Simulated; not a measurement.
# Alloy of Li2O and Li2S (28 of 32 O sites exchanged), 96 atoms, part 2 of 2

PAW. Earlier steps stand in the parts before.

**3. r²SCAN on the final geometry**

File in.yaml:

```yaml
crystal:
  lattice:
    - [11.096007, 0.000000, 0.000000]
    - [0.000000, 11.096007, 0.000000]
    - [0.000000, 0.000000, 11.096007]
  atoms:
    - { symbol: Li, position: [0.374999, 0.124808, 0.125275] }
    - { symbol: Li, position: [0.374985, 0.124897, 0.625358] }
    - { symbol: Li, position: [0.374863, 0.624413, 0.125100] }
    - { symbol: Li, position: [0.374997, 0.624718, 0.625293] }
    - { symbol: Li, position: [0.875047, 0.124877, 0.125242] }
    - { symbol: Li, position: [0.874916, 0.124564, 0.625175] }
    - { symbol: Li, position: [0.874967, 0.624701, 0.125276] }
    - { symbol: Li, position: [0.875070, 0.624639, 0.625395] }
    - { symbol: Li, position: [0.146123, 0.395867, 0.147945] }
    - { symbol: Li, position: [0.129242, 0.378988, 0.634816] }
    - { symbol: Li, position: [0.146206, 0.853563, 0.102386] }
    - { symbol: Li, position: [0.129415, 0.870323, 0.615562] }
    - { symbol: Li, position: [0.603839, 0.395963, 0.102512] }
    - { symbol: Li, position: [0.620675, 0.379059, 0.615642] }
    - { symbol: Li, position: [0.603856, 0.853590, 0.148506] }
    - { symbol: Li, position: [0.620527, 0.870265, 0.635054] }
    - { symbol: Li, position: [0.129381, 0.115012, 0.370896] }
    - { symbol: Li, position: [0.129266, 0.134271, 0.879556] }
    - { symbol: Li, position: [0.146203, 0.601913, 0.354101] }
    - { symbol: Li, position: [0.146087, 0.647495, 0.896375] }
    - { symbol: Li, position: [0.620579, 0.134455, 0.370903] }
    - { symbol: Li, position: [0.620618, 0.115026, 0.879684] }
    - { symbol: Li, position: [0.603933, 0.647915, 0.354197] }
    - { symbol: Li, position: [0.603782, 0.601933, 0.896515] }
    - { symbol: Li, position: [0.130121, 0.124418, 0.125210] }
    - { symbol: Li, position: [0.124315, 0.124494, 0.625281] }
    - { symbol: Li, position: [0.162906, 0.624839, 0.125371] }
    - { symbol: Li, position: [0.130141, 0.624491, 0.625195] }
    - { symbol: Li, position: [0.620012, 0.124586, 0.125260] }
    - { symbol: Li, position: [0.625631, 0.124477, 0.625280] }
    - { symbol: Li, position: [0.587023, 0.624866, 0.125401] }
    - { symbol: Li, position: [0.620009, 0.624472, 0.625514] }
    - { symbol: Li, position: [0.352231, 0.395933, 0.354122] }
    - { symbol: Li, position: [0.397655, 0.395866, 0.896389] }
    - { symbol: Li, position: [0.398183, 0.853612, 0.354170] }
    - { symbol: Li, position: [0.352065, 0.853566, 0.896520] }
    - { symbol: Li, position: [0.865355, 0.379074, 0.370975] }
    - { symbol: Li, position: [0.884513, 0.378971, 0.879518] }
    - { symbol: Li, position: [0.884751, 0.870248, 0.370820] }
    - { symbol: Li, position: [0.865262, 0.870327, 0.879721] }
    - { symbol: Li, position: [0.375120, 0.412551, 0.125421] }
    - { symbol: Li, position: [0.374993, 0.379625, 0.625265] }
    - { symbol: Li, position: [0.375159, 0.836688, 0.125438] }
    - { symbol: Li, position: [0.374967, 0.869493, 0.625427] }
    - { symbol: Li, position: [0.875020, 0.379589, 0.125245] }
    - { symbol: Li, position: [0.875026, 0.373776, 0.625285] }
    - { symbol: Li, position: [0.875138, 0.869480, 0.125222] }
    - { symbol: Li, position: [0.875017, 0.875103, 0.625272] }
    - { symbol: Li, position: [0.375001, 0.124591, 0.370258] }
    - { symbol: Li, position: [0.374959, 0.124412, 0.880369] }
    - { symbol: Li, position: [0.375159, 0.624839, 0.337348] }
    - { symbol: Li, position: [0.375115, 0.624849, 0.913216] }
    - { symbol: Li, position: [0.875020, 0.124491, 0.375852] }
    - { symbol: Li, position: [0.875018, 0.124513, 0.874534] }
    - { symbol: Li, position: [0.875238, 0.624464, 0.370232] }
    - { symbol: Li, position: [0.874931, 0.624484, 0.880349] }
    - { symbol: Li, position: [0.104455, 0.353971, 0.395799] }
    - { symbol: Li, position: [0.132645, 0.382240, 0.882933] }
    - { symbol: Li, position: [0.133022, 0.866748, 0.367414] }
    - { symbol: Li, position: [0.104186, 0.895324, 0.854452] }
    - { symbol: Li, position: [0.617330, 0.382452, 0.367599] }
    - { symbol: Li, position: [0.645472, 0.353997, 0.854763] }
    - { symbol: Li, position: [0.646643, 0.896162, 0.396899] }
    - { symbol: Li, position: [0.617200, 0.866787, 0.883271] }
    - { symbol: S, position: [0.001316, 0.998317, 0.000769] }
    - { symbol: S, position: [0.001800, 0.997693, 0.498392] }
    - { symbol: S, position: [0.010410, 0.506253, 0.006847] }
    - { symbol: S, position: [0.001344, 0.500043, 0.498917] }
    - { symbol: S, position: [0.493311, 0.989261, 0.006988] }
    - { symbol: S, position: [0.499407, 0.998379, 0.499028] }
    - { symbol: S, position: [0.493423, 0.506333, 0.489908] }
    - { symbol: S, position: [0.256505, 0.260062, 0.006776] }
    - { symbol: S, position: [0.250448, 0.251047, 0.498882] }
    - { symbol: S, position: [0.256692, 0.743046, 0.489868] }
    - { symbol: S, position: [0.748569, 0.251035, 0.000722] }
    - { symbol: S, position: [0.748164, 0.251360, 0.498443] }
    - { symbol: S, position: [0.739605, 0.743042, 0.006967] }
    - { symbol: S, position: [0.748660, 0.748935, 0.498940] }
    - { symbol: S, position: [0.256742, 0.989264, 0.243609] }
    - { symbol: S, position: [0.250478, 0.998342, 0.751601] }
    - { symbol: S, position: [0.256562, 0.506199, 0.760678] }
    - { symbol: S, position: [0.748776, 0.998375, 0.249678] }
    - { symbol: S, position: [0.748144, 0.997711, 0.752061] }
    - { symbol: S, position: [0.739630, 0.506297, 0.243685] }
    - { symbol: S, position: [0.748642, 0.500001, 0.751686] }
    - { symbol: S, position: [0.001414, 0.251031, 0.249797] }
    - { symbol: S, position: [0.001752, 0.251349, 0.752034] }
    - { symbol: S, position: [0.010463, 0.743066, 0.243691] }
    - { symbol: S, position: [0.001399, 0.749077, 0.751690] }
    - { symbol: S, position: [0.493490, 0.260098, 0.243787] }
    - { symbol: S, position: [0.499513, 0.251048, 0.751691] }
    - { symbol: S, position: [0.493407, 0.743083, 0.760754] }
    - { symbol: O, position: [0.483423, 0.516318, 0.016891] }
    - { symbol: O, position: [0.266681, 0.733072, 0.016965] }
    - { symbol: O, position: [0.266634, 0.516342, 0.233668] }
    - { symbol: O, position: [0.483180, 0.732869, 0.233429] }
  symmetry: { detect: false }
kpoints:
  mp_grid: { grid: [1, 1, 1], shift: [0.25, 0.25, 0.25] }
hamiltonian:
  xc: r2scan
scf:
  occupations: { method: fermi_dirac, width: 0.01 }
output:
  forces: true
  eigenvalues: true
  populations: true
  eigenstates: { kpoints: [[0.25, 0.25, 0.25]], e_range: [-6.0, 6.0], localisation: true }
  write_density: true
  write_potential: true
  elf: true
  volumetric_format: npy
```

Command:

```console
$ dft run in.yaml --threads 2 --pin off --max-ram 30400MiB --runs-dir r --events-out ev --progress --plain --backend cuda --devices 0, --max-vram 18GiB
```

Output:

```text
Pseudopotentials: kind: paw
Functional definition: r2SCAN
  parameter k0 = 0.174
  parameter k1 = 0.065
  parameter a1 = 4.9479
  exchange = r2scan_x(k0 = k0, k1 = k1, a1 = a1)
  correlation = r2scan_c
Crystal: 96 atoms, lattice volume = 1366.156 Å³
Basis set: ecut = 500 eV, 34697 PW (Γ), exchange–correlation on 324×324×324 points (64 copies of the dense FFT grid, shifted against one another)
Bands: 288, of which v1, the nominal top of the filled ones, is band 192 counted from 1 (191 counted from 0)
Symmetry: 1 space group operations
k-points: 1
Non-local potential: Li, projectors of the file, l = 0: 3, l = 1: 2, l = 2: 1
Non-local potential: S, projectors of the file, l = 0: 2, l = 1: 2, l = 2: 2
Non-local potential: O, projectors of the file, l = 0: 2, l = 1: 2, l = 2: 1
PAW form: soft (Blöchl's): semilocal exchange-correlation on the pseudo side does not see the compensation charge
PAW frozen core: S, regenerated for the run's functional (the file was generated under x = pbe(κ = 0.804, μ = 0.2195149727645171), c = pbe(β = 0.06672455060314922))
PAW frozen core: O, regenerated for the run's functional (the file was generated under x = pbe(κ = 0.804, μ = 0.2195149727645171), c = pbe(β = 0.06672455060314922))
PAW one-centre angular grid: Li, 302 points (default); XC on 327 of its mesh's 2665 points in the sphere
PAW one-centre angular grid: S, 302 points (default); XC on 160 Gauss nodes
PAW one-centre angular grid: O, 302 points (default); XC on 160 Gauss nodes
Initial density: superposition of atomic densities (neutral atoms: chi_scale 0, normalization atom), corrected by the library's trained network
Initial wavefunctions: pseudopotential atomic-orbital guess
Functional: x = r2scan, c = r2scan; τ floored in thin density (d = 2e-4 eV/Å³)
SCF iter   1: F=—  HF=-40899.786525 eV  |F-HF|=—  |Δ(HF+E_count)|=         —  Δρ=4.23e-3  dr2=1.91e-1  dr2_τ=4.07e-1  ethr=1.77e-3  ⟨swp⟩=6.0  Hψ=1258  notcnv=0  defer=70
preconditioner: auto → Resta (q_TF=auto, 2.208 Å⁻¹)  ε∞=3.0  [insulator: Δε(μ)=4.342 eV  Ē_g=11.149 eV  σ=0.010 eV  W_gap=1.00  n_scr=250 (ndim 8)  ℏωp=15.8 eV  f_vac=0.001  D(μ)=0.00/eV (n_scr^D=0)  ε∞_Penn≈3.0]
SCF iter   2: F=—  HF=-40901.969734 eV  |F-HF|=—  |Δ(HF+E_count)|=    2.18e0  Δρ=2.61e-3  dr2=6.16e-2  dr2_τ=4.90e-3  ethr=4.97e-5  ⟨swp⟩=3.0  Hψ=532  notcnv=0  defer=92
SCF iter   3: F=—  HF=-40901.981790 eV  |F-HF|=—  |Δ(HF+E_count)|=   1.21e-2  Δρ=1.04e-3  dr2=1.47e-2  dr2_τ=9.43e-4  ethr=1.60e-5  ⟨swp⟩=2.0  Hψ=328  notcnv=0  defer=92
SCF iter   4: F=—  HF=-40901.983392 eV  |F-HF|=—  |Δ(HF+E_count)|=   1.60e-3  Δρ=3.58e-4  dr2=1.68e-3  dr2_τ=1.89e-4  ethr=3.82e-6  ⟨swp⟩=2.0  Hψ=328  notcnv=0  defer=92
SCF iter   5: F=—  HF=-40901.981164 eV  |F-HF|=—  |Δ(HF+E_count)|=   2.23e-3  Δρ=6.28e-5  dr2=4.37e-5  dr2_τ=3.00e-6  ethr=4.37e-7  ⟨swp⟩=2.0  Hψ=317  notcnv=0  defer=92
SCF iter   6: F=—  HF=-40901.983857 eV  |F-HF|=—  |Δ(HF+E_count)|=   2.69e-3  Δρ=1.19e-5  dr2=2.33e-6  dr2_τ=1.26e-7  ethr=1.14e-8  ⟨swp⟩=2.0  Hψ=292  notcnv=0  defer=92
SCF iter   7: F=—  HF=-40901.983858 eV  |F-HF|=—  |Δ(HF+E_count)|=   1.08e-6  Δρ=1.23e-5  dr2=1.76e-6  dr2_τ=2.00e-7  ethr=6.08e-10  ⟨swp⟩=2.0  Hψ=324  notcnv=0  defer=92
SCF iter   8: F=-40901.983858 eV  HF=-40901.983858 eV  |F-HF|=1.80e-9  |Δ(HF+E_count)|=   3.89e-7  Δρ=1.79e-6  dr2=4.38e-8  dr2_τ=3.59e-9  ethr=2.60e-11  ⟨swp⟩=19.0  Hψ=2626  notcnv=0
SCF 1 converged in 8 iterations: F = -40901.983858 eV  dr2 = 4.38e-8
NSCF: frozen V_eff on 1 k-points
SCF converged after 8 iterations
Free energy (F): -40901.983858 eV
Harris-Foulkes:  -40901.983858 eV  (|F-HF|=1.80e-9)
Internal energy: -40901.983858 eV  (E = F + TS)
E sigma→0 (E₀):  -40901.983858 eV
Fermi energy:    4.461836 eV
--- Per-component energies (eV) ---
  E_band       = -5949.279693
  E_kinetic    = 5182.576695
  E_local      = -13221.346015  (includes V_loc(G=0)·N_el)
  E_nonlocal   = -1148.225937
  E_hartree    = 4224.195119
  E_xc         = -3594.707245
  E_vxc        = -4113.355861  (∫ρ·V_xc dr)
  E_paw        = -19105.457991  (= ΣΔE_a)
  E_vpaw       = -1312.119440  (= ΣTr[D̂ρ^β])
  E_aug_tail   = -0.002683  (compensation charges beyond the density's cutoff)
  E_vtau       = 214.805541  (kinetic-family band-sum trace: ∫τ·v_τ [+ j·A + Jᵃ·Aᵃ] dr)
  E_ewald      = -13235.814568
  E_core_change = -3.201233  (= ΣΔE_core)
  E_smearing   = -0.000000  (= −TS)
  E_closure    = 0.000000  (closes the sum)
  Σ components = -40901.983858   (vs F -40901.983858, Δ=0.00e0)
--- Forces (eV/Å), atoms counted from 1 ---
  atom   1  Li    -0.00258732    -0.00189018    -0.00323095
  atom   2  Li    -0.00194224    -0.00667019    -0.00282810
  atom   3  Li     0.00101688     0.00720012     0.00484235
  atom   4  Li    -0.00226118    -0.00947386    -0.00148061
  atom   5  Li    -0.00143424    -0.00641967    -0.00203164
  atom   6  Li    -0.00176045    -0.00594980    -0.00251445
  atom   7  Li    -0.00032061    -0.00914077    -0.00310889
  atom   8  Li    -0.00248272    -0.00648447    -0.00385784
  atom   9  Li     0.01062126     0.00882358    -0.01470403
  atom  10  Li     0.00226745    -0.00343488     0.00101965
  atom  11  Li     0.01307406    -0.01474105     0.01171679
  atom  12  Li    -0.00245286    -0.00820659    -0.00420043
  atom  13  Li    -0.01138948     0.00869863     0.01103516
  atom  14  Li    -0.00465504    -0.00633743    -0.00384646
  atom  15  Li    -0.01381853    -0.01533192    -0.02049698
  atom  16  Li    -0.00301284    -0.00868041    -0.00006682
  atom  17  Li    -0.00167816    -0.00638484    -0.00401406
  atom  18  Li     0.00164486    -0.00109962     0.00130270
  atom  19  Li     0.01228440     0.00737204    -0.01270607
  atom  20  Li     0.01264262    -0.01992878     0.01211821
  atom  21  Li    -0.00350561    -0.00262903    -0.00534002
  atom  22  Li    -0.00376064    -0.00649375    -0.00330313
  atom  23  Li    -0.01487798    -0.02505037    -0.01527062
  atom  24  Li    -0.01066517     0.00649491     0.01104945
  atom  25  Li    -0.00104098     0.01176840     0.00404649
  atom  26  Li     0.00795476     0.00856844    -0.00001193
  atom  27  Li     0.01598353    -0.00208264    -0.00144875
  atom  28  Li    -0.00161453     0.00648408     0.00566862
  atom  29  Li     0.00465741     0.00753323     0.00165392
  atom  30  Li    -0.00572811     0.01252883     0.00741304
  atom  31  Li    -0.01640562    -0.00303446     0.00042351
  atom  32  Li     0.00506228     0.00578128    -0.00120389
  atom  33  Li     0.01115220     0.00958304    -0.01125908
  atom  34  Li    -0.01454451     0.00834704     0.01091471
  atom  35  Li    -0.01906422    -0.01585318    -0.01461536
  atom  36  Li     0.01262836    -0.01476896     0.01237120
  atom  37  Li    -0.00394785    -0.00677277    -0.00582884
  atom  38  Li     0.00168175    -0.00278361     0.00289587
  atom  39  Li     0.00143653    -0.00844664    -0.00383623
  atom  40  Li    -0.00270007    -0.00820971    -0.00345076
  atom  41  Li    -0.00173515     0.01274925    -0.00247005
  atom  42  Li     0.00193259     0.00575339     0.00371947
  atom  43  Li    -0.00279888    -0.02009230    -0.00234825
  atom  44  Li     0.00166034     0.01296518     0.00067584
  atom  45  Li     0.00307773     0.00669866     0.00264698
  atom  46  Li     0.00091921     0.01324523     0.00207717
  atom  47  Li     0.00093717     0.01271284     0.00297610
  atom  48  Li     0.00456017    -0.00218666     0.00504109
  atom  49  Li     0.00020641     0.00783084     0.00648845
  atom  50  Li     0.00292086     0.01227593    -0.00002255
  atom  51  Li    -0.00118582    -0.00207033    -0.01958957
  atom  52  Li    -0.00318032    -0.00257643     0.01368961
  atom  53  Li     0.00646965     0.01172563    -0.00377202
  atom  54  Li    -0.00044684     0.00785677     0.01031390
  atom  55  Li    -0.00214651     0.00621742     0.00679605
  atom  56  Li     0.00521276     0.00668543     0.00163270
  atom  57  Li     0.00146474     0.00926861     0.00433366
  atom  58  Li     0.00388993     0.00981162     0.00437881
  atom  59  Li    -0.00009467     0.00889603     0.00417332
  atom  60  Li     0.00594770     0.00821934     0.00732124
  atom  61  Li     0.00155844     0.00759390     0.00207155
  atom  62  Li     0.00410144     0.00877420     0.00238612
  atom  63  Li    -0.00460627     0.00331171    -0.00357390
  atom  64  Li     0.00201513     0.00791980     0.00127360
  atom  65  S      0.03027360    -0.03607491    -0.01559875
  atom  66  S     -0.00278312     0.00774509     0.00655534
  atom  67  S     -0.01109260    -0.00734872    -0.00627953
  atom  68  S      0.03087100    -0.01016128    -0.03095099
  atom  69  S      0.01352868     0.00777513    -0.00949709
  atom  70  S      0.02248992    -0.03744688    -0.03407132
  atom  71  S      0.00783515    -0.00844078     0.00977982
  atom  72  S     -0.00061859    -0.01191360    -0.00028088
  atom  73  S     -0.00943188     0.02308855    -0.02971182
  atom  74  S     -0.00744869     0.00740607     0.01047425
  atom  75  S     -0.02732752     0.02335030    -0.00948248
  atom  76  S      0.00615069    -0.00229614     0.00564086
  atom  77  S      0.00828148     0.00784283    -0.00800738
  atom  78  S     -0.02817743     0.02498540    -0.02818055
  atom  79  S     -0.01113383     0.00778124     0.01171923
  atom  80  S     -0.01434933    -0.03787767     0.02957361
  atom  81  S     -0.00523405    -0.00316913    -0.01021407
  atom  82  S     -0.03639334    -0.03728449     0.02269254
  atom  83  S      0.00531144     0.00679550    -0.00216604
  atom  84  S      0.00937036    -0.00701173     0.00772262
  atom  85  S     -0.03179087    -0.00751207     0.02666962
  atom  86  S      0.02614263     0.02313425     0.00663985
  atom  87  S     -0.00328298    -0.00323209    -0.00434123
  atom  88  S     -0.00905759     0.00391849     0.00315528
  atom  89  S      0.02482472     0.01071332     0.02322746
  atom  90  S      0.00045458    -0.01004558    -0.00077510
  atom  91  S      0.00768365     0.02193872     0.02534499
  atom  92  S      0.00393711     0.00360323    -0.00871118
  atom  93  O      0.00639862    -0.00969449    -0.00790208
  atom  94  O     -0.01279918     0.00872637    -0.01394614
  atom  95  O     -0.00821235    -0.01227538     0.00808473
  atom  96  O      0.01843954     0.01644330     0.01888860
  max |Σ_I F_I| component: 8.72e-5 eV/Å
--- Band table (eV) ---
  k-point 0: bands = [... 180 lower levels ..., "1.7496", "1.8586", "1.8589", "1.8607", "1.9247", "1.9975", "1.9982", "2.0824", "2.0833", "2.1849", "2.2868", "2.2900", "6.6284", "6.6747", "6.6760", "7.0988", "7.4761", "7.5282", "7.5292", "7.7550", "7.7558", "7.8257", "7.9493", "7.9610", ... 84 higher levels ...]
--- Löwdin populations: 96 sites ---
  site symbol       q [e]
     0     Li      2.3509
     1     Li      2.3424
[... 94 atoms left out ...]
  spilling = 0.011599 (of n_electrons = 384.000000)
```

It took 36 s on 1 × NVIDIA H100 80GB HBM3 with 2 threads of AMD EPYC 7R13, shared host; peak host memory 2.8 GiB.

Top filled level 2.290 eV, lowest empty level 6.628 eV: 4.34 eV apart at the single k point (¼, ¼, ¼).

Frontier states and how far they spread:

| level (eV) | spin | filling | atoms sharing it | main element | its share | largest atom |
| --- | --- | --- | --- | --- | --- | --- |
| -0.21 | both | 2.00 | 31.8 | S | 0.76 | – |
| -0.21 | both | 2.00 | 32.0 | S | 0.76 | – |
| -0.11 | both | 2.00 | 27.5 | S | 0.77 | – |
| 0.00 | both | 2.00 | 30.6 | S | 0.77 | – |
| 0.00 | both | 2.00 | 30.4 | S | 0.77 | – |
| 4.34 | both | 0.00 | 78.7 | Li | 0.74 | – |
| 4.38 | both | 0.00 | 80.9 | Li | 0.74 | – |
| 4.39 | both | 0.00 | 81.0 | Li | 0.74 | – |

Forces by r²SCAN reach 0.06 eV/Å at most on these atoms (on S82).

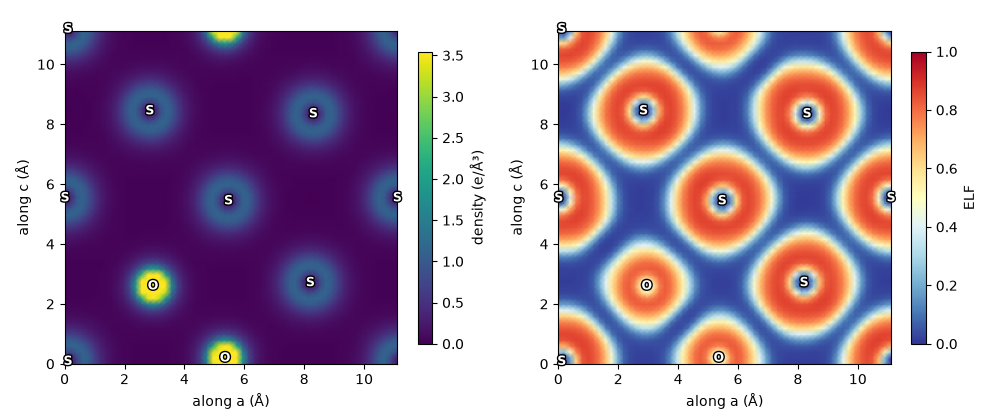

Density (left) and ELF (right) in a lattice plane of the grid's cell (edges 11.10 and 11.10 Å, at 0.506 of the third edge), which holds S and O. Only atoms in the plane are labelled; the density scale stops at 3.55 e/Å³. Both are smooth fields of the valence electrons: close to the nuclei they are not physical.

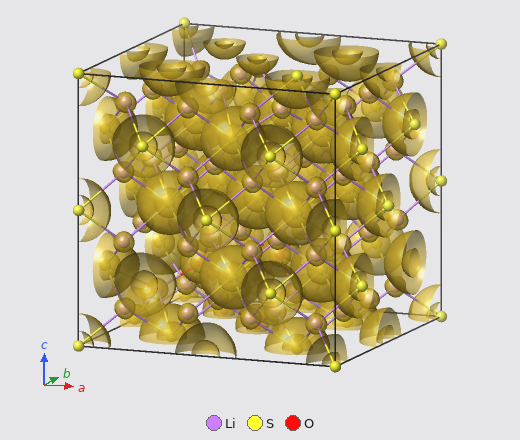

Surface of ELF = 0.77, drawn in one cell.

Maxima of ELF outside the ion cores: 0.88 in the shell around S, 0.9 Å from S; 0.83 in the shell around O, 0.7 Å from O.

**4. Summary of results**

The summary covers parts 1 to 2. Changes of volume or cell count from the first structure of part 1.

```
             level        time  top filled to lowest empty (eV)
PBEsol, relaxation  54 s (GPU)                             3.70
            r²SCAN  36 s (GPU)                             4.34
```

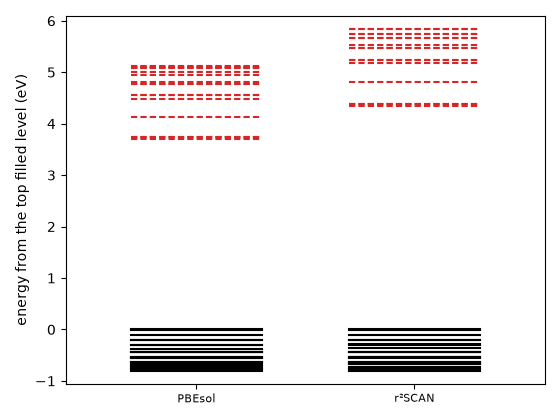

Levels near the gap by PBEsol, r²SCAN: filled black, empty red and dashed.

```
     quantity                                                                         value
   relaxation                                              9 recorded steps, 3.14 eV gained
largest shift                                                                 0.46 Å (Li62)
 relaxed cell  a = 11.096 Å, b = 11.096 Å, c = 11.096 Å, α = 90.00°, β = 90.00°, γ = 90.00°
   mean bonds                                                      Li–O 2.084, Li–S 2.438 Å
```

The relaxation lowers the energy by 3.14 eV; the largest shift is 0.46 Å (Li62), while the volume changes by +1.1 %. The mean lengths of the listed bonds run from Li–O 2.08 Å to Li–S 2.44 Å. With one k point the spacing samples only the states that fold onto it, so it can exceed the gap over the zone.
